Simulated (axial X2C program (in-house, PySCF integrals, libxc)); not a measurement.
# Te₂⁻: properties at the nuclei

Aim: properties at the nuclei of Te₂⁻, with spin–orbit coupling in the Hamiltonian from the start.

Method: two-component X2C with atomic mean-field terms, Te dyall-acv3z; program: an in-house X2C program for linear molecules on PySCF integrals.

All values are calculated.

## 1. Set-up

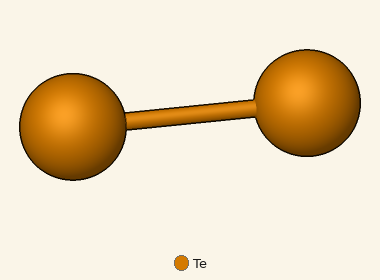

The two atoms at 2.560 Å (tellurium orange).

Input file task.json:

```json
{"zs": [52, 52], "q": -1, "bas": ["dyall-acv3z", "dyall-acv3z"], "r0": 2.56, "levels": ["PBE0", "HF", "PBE50", "BP86", "B3LYP"], "nst": 3}
```

Keys: zs atomic numbers; q charge; bas basis sets; r0 starting distance in Å; levels methods (HF also brings MP2); nst determinants followed.

Run with:

```sh
python soeom.py task.json out
```

Nuclei are Gaussian, cores are contracted, and the Gaunt term is on.

## 2. Expectation values, lowest determinant

R = 2.672 Å. State: Ω = 3/2 (excess of +ω over −ω: ω = 3/2).

Output of the PBE0 run:

```text
two-component X2C + atomic mean field  PBE0
basis functions 280  fitting functions 1398  grid points 5812
iter        total energy     max residual
   1     -13581.371859413     8.51e-06
   2     -13581.371859414     1.42e-05
   3     -13581.371859418     1.54e-06
   4     -13581.371859418     6.39e-07
converged
one-electron -19718.66814076  Coulomb 5964.54049182  exact exchange -87.38501424  xc functional -267.28473241  nuclear repulsion 535.51466255  atomic mean-field constant -8.08912638
```

The highest occupied spinor is 81% Te p, 15% Te d, 4% Te f.

| level | A∥/gI Te (MHz) | qzz Te (a.u.) |
| --- | --- | --- |
| PBE0 | 277 | 6.76 |
| HF | 307 | 6.79 |
| PBE50 | 290 | 6.91 |
| BP86 | 279 | 6.64 |
| B3LYP | 290 | 6.79 |

A∥ is the parallel hyperfine constant, which follows by multiplying with the nuclear g factor gI = μI/(I μN); qzz is the electric field gradient, eQq0 = 234.96 MHz × Q/barn × qzz. The operators were transformed with the bare-nucleus X2C matrices.

## 3. Expectation values, a higher determinant

R = 2.672 Å. State: Ω = 1/2 (excess of +ω over −ω: ω = 1/2), 0.44 eV above the lowest in the PBE0 search for states (made at or near this distance, with looser thresholds).

Output of the PBE0 run:

```text
two-component X2C + atomic mean field  PBE0
basis functions 280  fitting functions 1398  grid points 5812
iter        total energy     max residual
   1     -13581.355540525     4.20e-06
   2     -13581.355540525     6.45e-06
converged
one-electron -19718.27399135  Coulomb 5964.15640723  exact exchange -87.38360254  xc functional -267.27989003  nuclear repulsion 535.51466255  atomic mean-field constant -8.08912638
```

The highest occupied spinor is 81% Te p, 16% Te d.

| level | A∥/gI Te (MHz) | qzz Te (a.u.) |
| --- | --- | --- |
| PBE0 | 1770 | 6.37 |
| HF | 1030 | 6.58 |
| PBE50 | 1650 | 6.54 |
| BP86 | 1800 | 6.25 |
| B3LYP | 1750 | 6.40 |

## 4. Expectation values, a higher determinant

R = 2.672 Å. State: Ω = 1/2 (excess of +ω over −ω: ω = 1/2), 1.88 eV above the lowest in the PBE0 search for states (made at or near this distance, with looser thresholds).

Output of the PBE0 run:

```text
two-component X2C + atomic mean field  PBE0
basis functions 280  fitting functions 1398  grid points 5812
iter        total energy     max residual
   1     -13581.302676696     3.56e-05
   2     -13581.302676477     1.10e-04
   3     -13581.302676730     3.62e-06
   4     -13581.302676731     2.69e-06
converged
one-electron -19715.76950453  Coulomb 5961.65453441  exact exchange -87.36677776  xc functional -267.24646502  nuclear repulsion 535.51466255  atomic mean-field constant -8.08912638
```

The highest occupied spinor is 69% Te p, 21% Te d, 8% Te s.

| level | A∥/gI Te (MHz) | qzz Te (a.u.) |
| --- | --- | --- |
| PBE0 | 1520 | 0.55 |
| HF | 1810 | 0.43 |
| PBE50 | 1710 | 0.20 |
| BP86 | 1350 | 0.81 |
| B3LYP | 1510 | 0.64 |

## 5. Outcome

```
                                quantity                                    value
                      lowest determinant  Ω = 3/2 (excess of +ω over −ω: ω = 3/2)
                    A∥/gI Te (MHz), PBE0                                      277
                     qzz Te (a.u.), PBE0                                     6.76
                      higher determinant  Ω = 1/2 (excess of +ω over −ω: ω = 1/2)
A∥/gI Te (MHz), PBE0, higher determinant                                     1770
 qzz Te (a.u.), PBE0, higher determinant                                     6.37
                      higher determinant  Ω = 1/2 (excess of +ω over −ω: ω = 1/2)
A∥/gI Te (MHz), PBE0, higher determinant                                     1520
 qzz Te (a.u.), PBE0, higher determinant                                     0.55
```

In words: The expectation values come from single determinants, which for open shells can mix terms of unlike spin or miss the lowest Ω, so a determinant need not be a state. A∥ is the parallel hyperfine constant, which follows by multiplying with the nuclear g factor gI = μI/(I μN); qzz is the electric field gradient, eQq0 = 234.96 MHz × Q/barn × qzz. The operators were transformed with the bare-nucleus X2C matrices.

Run times: 3 timed runs behind this (inputs of 2 atoms) needed 7.9 to 9.2 s of wall time each, on one thread of Arm Neoverse V1. The hosts were shared, so the times are rough.
